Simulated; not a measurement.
Run report: GaCl3, geometry relaxation

- system: GaCl3, SMILES [Cl][Ga]([Cl])[Cl]
- method: HF/6-31G*, RHF

The geometry comes from this level: PBE0-D4/def2-TZVP. Figures and captions count atoms from 1; the log counts them from 0 in places.

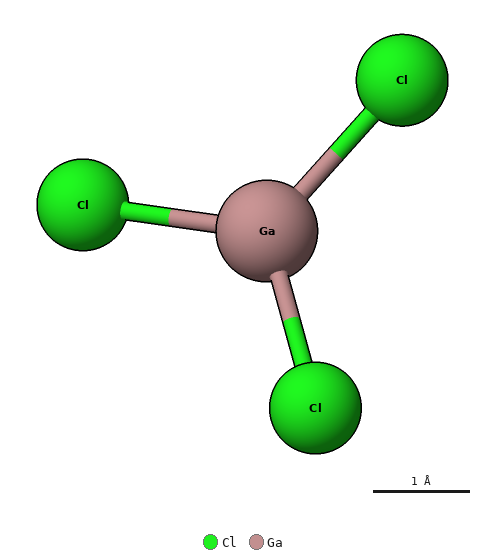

**Figure 1.** The starting structure (ball-and-stick view, seen at a tilt). Sticks mark near contacts.

**Input**
```yaml
crystal:
  periodic: [false, false, false]
  atoms:
    - {symbol: Cl, position_ang: [0.866700, 0.371400, 1.887500]}
    - {symbol: Ga, position_ang: [0.013800, -0.015100, -0.005100]}
    - {symbol: Cl, position_ang: [-0.090300, -1.995000, -0.731600]}
    - {symbol: Cl, position_ang: [-0.734700, 1.578300, -1.171100]}
basis:
  gaussian:
    orbitals: "6-31G*"
relax:
  f_tol: 0.002
hamiltonian:
  xc: hf
output: {orbitals: {seedname: orbitals}}
```

Launched with:
```bash
dft run job.yaml --threads 1 --pin off --max-ram 3480MiB --events-out events.jsonl --progress --plain --runs-dir runs
```

**The program's output**
```
The last accepted step is kept in runs//last_step.txt (removed where the run ends without a failure and the disk answers)
Functional definition: HF
  name "HF"
  exchange = exact_x
  correlation = 0
917 factors; integrals over basis functions are off by at most 1.7e-4 eV
mean field evaluation 1: about -89839.5193 eV, gradient 2.0e1 eV
mean field evaluation 2: about -89839.5684 eV, gradient 2.0e1 eV
mean field evaluation 4: about -89840.8762 eV, gradient 2.5e0 eV
mean field evaluation 8: about -89840.8918 eV, gradient 4.0e-5 eV
mean field -89840.89179266 eV, -3301.5918770365 hartree, gradient 2.2e-5 eV, S^2 0.000000; 0 other end points of the search recorded, 0 dependent functions left out
the calculation of the forces begins
reference -89840.89179266 eV, -3301.5918770365 hartree; 41, 41 occupied and 51, 51 virtual orbitals, 917 factors
relax step   1: F+E_penalty+E_count = -89840.89179266 eV  Δ(F+E_penalty+E_count) = +0.000e0 eV  max|allowed force component| = 2.568e-1 eV/Å  Δτ_max = 0.0000 Å  (33 SCF iters, accepted)
these checks for a lower state are left out or cut short: starts, cluster_reference, orbital_swaps, neighbouring_geometries, increment
917 factors; integrals over basis functions are off by at most 1.8e-4 eV
mean field evaluation 16: about -89840.8973 eV, gradient 1.5e-3 eV
mean field -89840.89727483 eV, -3301.5920785026 hartree, gradient 1.1e-5 eV, S^2 0.000000; 0 other end points of the search recorded, 0 dependent functions left out
the calculation of the forces begins
reference -89840.89727483 eV, -3301.5920785026 hartree; 41, 41 occupied and 51, 51 virtual orbitals, 917 factors
relax step   2: F+E_penalty+E_count = -89840.89727483 eV  Δ(F+E_penalty+E_count) = -5.482e-3 eV  max|allowed force component| = 6.382e-3 eV/Å  Δτ_max = 0.0139 Å  (33 SCF iters, accepted)
these checks for a lower state are left out or cut short: starts, cluster_reference, orbital_swaps, neighbouring_geometries, increment
917 factors; integrals over basis functions are off by at most 1.8e-4 eV
mean field -89840.89727839 eV, -3301.5920786334 hartree, gradient 6.6e-5 eV, S^2 0.000000; 0 other end points of the search recorded, 0 dependent functions left out
the calculation of the forces begins
reference -89840.89727839 eV, -3301.5920786334 hartree; 41, 41 occupied and 51, 51 virtual orbitals, 917 factors
relax step   3: F+E_penalty+E_count = -89840.89727839 eV  Δ(F+E_penalty+E_count) = -3.561e-6 eV  max|allowed force component| = 1.774e-4 eV/Å  Δτ_max = 0.0003 Å  (22 SCF iters, accepted)
917 factors; integrals over basis functions are off by at most 1.8e-4 eV
mean field evaluation 32: about -89840.8973 eV, gradient 4.0e-5 eV
```

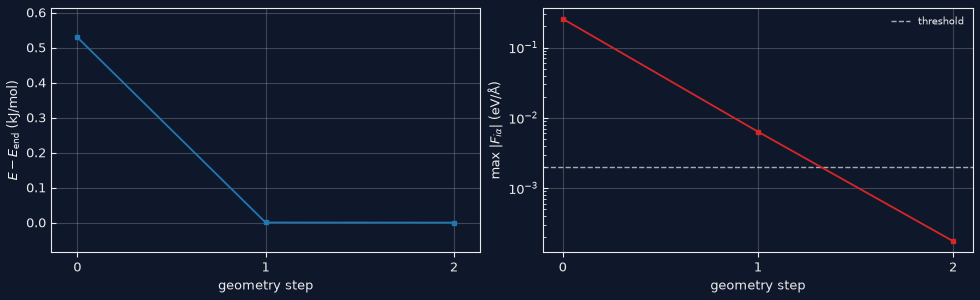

**Figure 2.** Progress of the relaxation, step by step (the first geometry is step 0 here and step 1 in the log). The largest moves after the best rigid fit, 0.014 Å, are those of Cl1, Cl3 and Cl4. Ga stays in place. Distances before and after: Cl1–Ga2 2.112 → 2.125 Å. The energy falls by 0.53 kJ/mol in 2 geometry steps. The largest force component goes from 0.26 to 0.00018 eV/Å. (Atoms are counted from 1 in the order of the input.)

```
mean field -89840.89727839 eV, -3301.5920786334 hartree, gradient 6.6e-5 eV, S^2 0.000000; 1 other end points of the search recorded, 0 dependent functions left out
the calculation of the forces begins
reference -89840.89727839 eV, -3301.5920786334 hartree; 41, 41 occupied and 51, 51 virtual orbitals, 917 factors
Total energy: -89840.89727839 eV, -3301.5920786334 hartree
Atom 0 at     0.872148     0.373916     1.899643 Å, force    -0.000084    -0.000036    -0.000177 eV/Å
Atom 1 at     0.013872    -0.015100    -0.005075 Å, force     0.000025     0.000007     0.000024 eV/Å
Atom 2 at    -0.091020    -2.007639    -0.736311 Å, force     0.000003     0.000163     0.000058 eV/Å
Atom 3 at    -0.739499     1.588423    -1.178557 Å, force     0.000057    -0.000133     0.000095 eV/Å
Dipole moment:    -0.000005    -0.000001    -0.000002 e Å
```

**Trajectory as extended XYZ (Å, eV, eV/Å), 3 frames, from step=1 to step=3**
```
4
Properties=species:S:1:pos:R:3:forces:R:3 step=1 energy=-89840.89179
Cl    0.8667    0.3714    1.8875    0.1104   0.0502   0.2452
Ga    0.0138   -0.0151   -0.0051    0.0003   0.0004   0.0003
Cl   -0.0903   -1.9950   -0.7316   -0.0137  -0.2568  -0.0944
Cl   -0.7347    1.5783   -1.1711   -0.0971   0.2063  -0.1511
4
Properties=species:S:1:pos:R:3:forces:R:3 step=2 energy=-89840.89727
Cl    0.8723    0.3740    1.8999   -0.0028  -0.0013  -0.0062
Ga    0.0139   -0.0151   -0.0051    0.0001   0.0000   0.0001
Cl   -0.0910   -2.0080   -0.7364    0.0003   0.0064   0.0024
Cl   -0.7396    1.5887   -1.1787    0.0024  -0.0051   0.0037
4
Properties=species:S:1:pos:R:3:forces:R:3 step=3 energy=-89840.89728
Cl    0.8721    0.3739    1.8996   -0.0001   0.0000  -0.0002
Ga    0.0139   -0.0151   -0.0051    0.0000   0.0000   0.0000
Cl   -0.0910   -2.0076   -0.7363    0.0000   0.0002   0.0001
Cl   -0.7395    1.5884   -1.1786    0.0001  -0.0001   0.0001
```

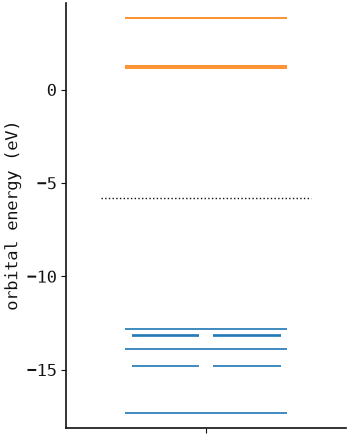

**Figure 3.** Orbital energies near the frontier; the dotted line parts filled from empty levels, and levels within 0.02 eV of each other stand side by side. Highest filled −12.83 eV, lowest empty 1.17 eV, 14.00 eV apart.

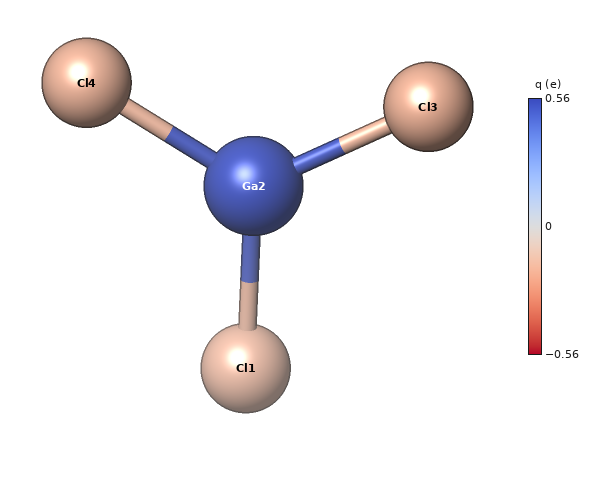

**Figure 4.** Mulliken charges, as the colour of each atom (ball-and-stick view, seen at a tilt; atoms are numbered from 1 in the order of the input; Mulliken charges depend strongly on the basis). By element: Cl −0.18 and Ga +0.54 e.

**Results in brief**

| quantity | value |
| --- | --- |
| outcome | converged |
| total energy | −3301.592079 hartree |
| basis functions | 92 |
| largest force | 0.000 eV/Å |
| SCF solution under orbital rotations | stable |
| HOMO | −12.83 eV |
| LUMO | 1.17 eV |
| dipole moment | 0.00 D |
| hardware | 1 thread of Intel Xeon @ 2.50GHz (Skylake/Cascade Lake), 16 GiB of memory available, shared host |
| wall time | 15 s |
| peak memory | 0.22 GiB |
